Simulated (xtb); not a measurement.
# Si2H5SOF (SMILES O[SiH2]S[SiH2]F): GFN2-xTB

What is the solvation energy at fixed shape (ALPB, hexane) of Si2H5SOF at GFN2-xTB? 

The results are computed with xtb 6.7.1.

3 further runs of the same task are left out: 3 set aside as unsound or not needed.

## (1) The structure to begin with

The species is Si2H5SOF (10 atoms), meant as a singlet with charge 0. As SMILES, `O[SiH2]S[SiH2]F`. The shape was relaxed beforehand at GFN2-xTB. This is one conformer, not always the lowest.

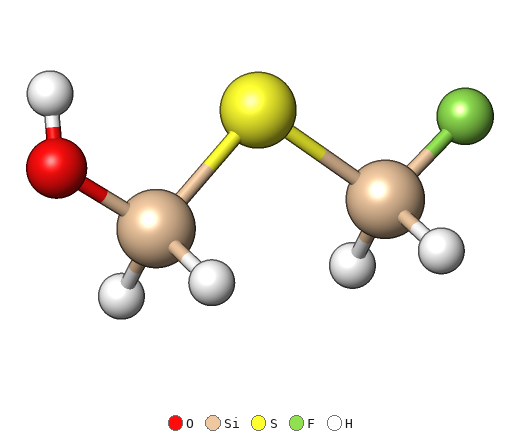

Viewed from a chosen angle; oxygen red, silicon light orange, sulfur yellow, fluorine green, hydrogen white.

## (2) Energy and gradient at GFN2-xTB

Input file xcontrol:

```
$chrg 0
$spin 0
$end
```

Input file struc.xyz:

```xyz
10
start
O     -2.810370    -0.261200     0.209940
Si    -1.277660    -0.613240    -0.141090
S     -0.090280     1.075030     0.499470
Si     1.885940     0.474860     0.005990
F      2.832750     1.680710     0.460890
H     -3.063580     0.560160     0.625200
H     -0.863860    -1.781410     0.618890
H     -1.133790    -0.758100    -1.580260
H      2.052480     0.355020    -1.427460
H      2.293560    -0.671240     0.791730
```

Launch:

```console
xtb --gfn 2 --input xcontrol --json --grad -P 1 -- struc.xyz > run.log 2> xtb.err
```

Standard output:

```text
* xtb version 6.7.1
[...]
          :  # basis functions                  43          :
[...]
          :  # electrons                        32          :
[...]
          :  Hamiltonian                  GFN2-xTB          :
[...]
          :  net charge                          0          :
          :  unpaired electrons                  0          :
[...]
   *** convergence criteria satisfied after 14 iterations ***
[...]
         ::                     SUMMARY                     ::
         :::::::::::::::::::::::::::::::::::::::::::::::::::::
         :: total energy             -18.225552037649 Eh    ::
         :: gradient norm              0.000647223400 Eh/a0 ::
         :: HOMO-LUMO gap              4.617627656575 eV    ::
         ::.................................................::
         :: SCC energy               -18.328847286858 Eh    ::
         :: -> isotropic ES            0.069749419277 Eh    ::
         :: -> anisotropic ES         -0.000431529834 Eh    ::
         :: -> anisotropic XC         -0.001372480695 Eh    ::
         :: -> dispersion             -0.007243272547 Eh    ::
         :: repulsion energy           0.103295249209 Eh    ::
         :: add. restraining           0.000000000000 Eh    ::
         :: total charge               0.000000000000 e     ::
         :::::::::::::::::::::::::::::::::::::::::::::::::::::
[...]
        16        2.0000           -0.3776715             -10.2770 (HOMO)
        17                         -0.2079768              -5.6593 (LUMO)
[...]
     #   Z          covCN         q      C6AA      α(0)
     1   8 O        1.576    -0.447    21.834     6.305
     2  14 Si       3.502     0.542    99.440    19.291
     3  16 S        1.751    -0.447   160.923    21.352
     4  14 Si       3.440     0.557   102.202    19.736
     5   9 F        0.705    -0.257    11.853     4.065
     6   1 H        0.809     0.332     0.631     1.247
     7   1 H        0.921    -0.069     4.588     3.350
     8   1 H        0.921    -0.068     4.573     3.345
     9   1 H        0.922    -0.071     4.660     3.376
    10   1 H        0.922    -0.072     4.665     3.378
[...]
     #   Z sym  total        # sym  WBO       # sym  WBO       # sym  WBO
 ---------------------------------------------------------------------------
     1   8 O    2.228 --     2 Si   1.260     6 H    0.867
     2  14 Si   3.943 --     1 O    1.260     8 H    0.881     7 H    0.881
                             3 S    0.869
     3  16 S    2.119 --     4 Si   1.030     2 Si   0.869
     4  14 Si   3.951 --     5 F    1.122     3 S    1.030     9 H    0.882
                            10 H    0.882
     5   9 F    1.213 --     4 Si   1.122
     6   1 H    0.890 --     1 O    0.867
     7   1 H    0.995 --     2 Si   0.881
     8   1 H    0.995 --     2 Si   0.881
     9   1 H    0.995 --     4 Si   0.882
    10   1 H    0.995 --     4 Si   0.882
 ---------------------------------------------------------------------------
[...]
molecular dipole:
                 x           y           z       tot (Debye)
 q only:       -0.499      -0.906      -0.359
   full:       -0.259      -1.005      -0.430       2.856
molecular quadrupole (traceless):
[...]
          | TOTAL ENERGY              -18.225552037649 Eh   |
          | GRADIENT NORM               0.000647223400 Eh/α |
          | HOMO-LUMO GAP               4.617627656575 eV   |
           -------------------------------------------------
[...]
```

Standard error:

```text
normal termination of xtb
```

Run time: 0.038 s. Hardware: 1 thread of Intel Xeon Platinum 8375C at 2.90GHz (Ice Lake), shared host.

## (3) The charge distribution at GFN2-xTB (ALPB hexane)

Input file geo.gen:

```
10 C
 O Si S F H
   1  1     -2.81037000     -0.26120000      0.20994000
   2  2     -1.27766000     -0.61324000     -0.14109000
   3  3     -0.09028000      1.07503000      0.49947000
   4  2      1.88594000      0.47486000      0.00599000
   5  4      2.83275000      1.68071000      0.46089000
   6  5     -3.06358000      0.56016000      0.62520000
   7  5     -0.86386000     -1.78141000      0.61889000
   8  5     -1.13379000     -0.75810000     -1.58026000
   9  5      2.05248000      0.35502000     -1.42746000
  10  5      2.29356000     -0.67124000      0.79173000
```

Launch:

```console
xtb geo.gen --alpb hexane --ceh --cma --dipole | tee xtb.out
```

Standard output:

```text
* xtb version 6.7.1
[...]
      * Solvation model:               ALPB
        Solvent                        hexane
[...]
        Solvent mass                       8.6180E+01 g/mol
[...]
          :  # basis functions                  43          :
[...]
          :  # electrons                        32          :
[...]
          :  Hamiltonian                  GFN2-xTB          :
[...]
          :  net charge                          0          :
          :  unpaired electrons                  0          :
[...]
   *** convergence criteria satisfied after 14 iterations ***
[...]
         ::                     SUMMARY                     ::
         :::::::::::::::::::::::::::::::::::::::::::::::::::::
         :: total energy             -18.230706755783 Eh    ::
         :: total w/o Gsasa/hb       -18.229728306371 Eh    ::
         :: gradient norm              0.007171636990 Eh/a0 ::
         :: HOMO-LUMO gap              4.651488883265 eV    ::
         ::.................................................::
         :: SCC energy               -18.334002004993 Eh    ::
         :: -> isotropic ES            0.075246781737 Eh    ::
         :: -> anisotropic ES         -0.000888251674 Eh    ::
         :: -> anisotropic XC         -0.002002733313 Eh    ::
         :: -> dispersion             -0.007182298993 Eh    ::
         :: -> Gsolv                  -0.005437003067 Eh    ::
         ::    -> Gelec               -0.004458553654 Eh    ::
         ::    -> Gsasa               -0.005791805232 Eh    ::
         ::    -> Ghb                  0.000000000000 Eh    ::
         ::    -> Gshift               0.004813355820 Eh    ::
[...]
        16        2.0000           -0.3780068             -10.2861 (HOMO)
        17                         -0.2070677              -5.6346 (LUMO)
[...]
     #   Z          covCN         q      C6AA      α(0)
     1   8 O        1.576    -0.456    22.026     6.333
     2  14 Si       3.502     0.552    99.171    19.265
     3  16 S        1.751    -0.476   162.352    21.447
     4  14 Si       3.440     0.569   101.910    19.708
     5   9 F        0.705    -0.276    12.065     4.101
     6   1 H        0.809     0.339     0.614     1.230
     7   1 H        0.921    -0.062     4.390     3.277
     8   1 H        0.921    -0.061     4.378     3.272
     9   1 H        0.922    -0.064     4.460     3.303
    10   1 H        0.922    -0.064     4.464     3.304
[...]
     #   Z sym  total        # sym  WBO       # sym  WBO       # sym  WBO
 ---------------------------------------------------------------------------
     1   8 O    2.220 --     2 Si   1.257     6 H    0.862
     2  14 Si   3.915 --     1 O    1.257     8 H    0.881     7 H    0.881
                             3 S    0.845
     3  16 S    2.092 --     4 Si   1.026     2 Si   0.845
     4  14 Si   3.920 --     5 F    1.095     3 S    1.026    10 H    0.883
                             9 H    0.883
     5   9 F    1.186 --     4 Si   1.095
     6   1 H    0.885 --     1 O    0.862
     7   1 H    0.996 --     2 Si   0.881
     8   1 H    0.996 --     2 Si   0.881
     9   1 H    0.996 --     4 Si   0.883
    10   1 H    0.996 --     4 Si   0.883
 ---------------------------------------------------------------------------
[...]
molecular dipole:
                 x           y           z       tot (Debye)
 q only:        0.991      -0.777      -0.002
   full:        0.757      -0.915      -0.003       3.019
molecular quadrupole (traceless):
[...]
          | TOTAL ENERGY              -18.230706755783 Eh   |
          | GRADIENT NORM               0.007171636990 Eh/α |
          | HOMO-LUMO GAP               4.651488883265 eV   |
           -------------------------------------------------
[...]
```

Standard error:

```text
normal termination of xtb
```

Run time: 0.046 s. Hardware: 1 thread of Intel Xeon Platinum 8375C at 2.90GHz (Ice Lake), shared host.

Atomic charges (e):

```csv
atom,Mulliken,Ceh
O1,-0.456,-0.256
Si2,+0.552,+0.332
S3,-0.476,-0.120
Si4,+0.569,+0.333
F5,-0.276,-0.150
H6,+0.339,+0.174
H7,-0.062,-0.075
H8,-0.061,-0.075
H9,-0.064,-0.081
H10,-0.064,-0.081
```

## (4) Outcome

Level: GFN2-xTB.

| quantity | value |
| --- | --- |
| gas phase: total energy | -18.22555 Eh |
| gas phase: dipole moment | 2.86 D |
| gas phase: HOMO energy | -10.28 eV |
| gas phase: LUMO energy | -5.66 eV |
| gas phase: HOMO–LUMO gap | 4.62 eV |
| gas phase: dispersion energy | -19.02 kJ/mol |
| gas phase: largest force on an atom | 0.021 eV/Å |
| gas phase: mean polarisability (D4 model) | 85.4 bohr³ |
| ALPB, hexane: total energy | -18.23071 Eh |
| ALPB, hexane: dipole moment | 3.02 D |
| ALPB, hexane: HOMO energy | -10.29 eV |
| ALPB, hexane: LUMO energy | -5.63 eV |
| ALPB, hexane: HOMO–LUMO gap | 4.65 eV |
| ALPB, hexane: dispersion energy | -18.86 kJ/mol |
| ALPB, hexane: solvent term in the energy | -14.3 kJ/mol |
| ALPB, hexane: mean polarisability (D4 model) | 85.2 bohr³ |
| energy change from gas to solvent at fixed shape | -0.140 eV |

What this shows: The solvent model (ALPB, hexane) lowers the energy by 0.14 eV (−13.5 kJ/mol) at the same shape. Mulliken charges (gas phase) run from -0.45 on O1 to +0.56 on Si4. Mulliken charges (ALPB, hexane) run from -0.48 on S3 to +0.57 on Si4.
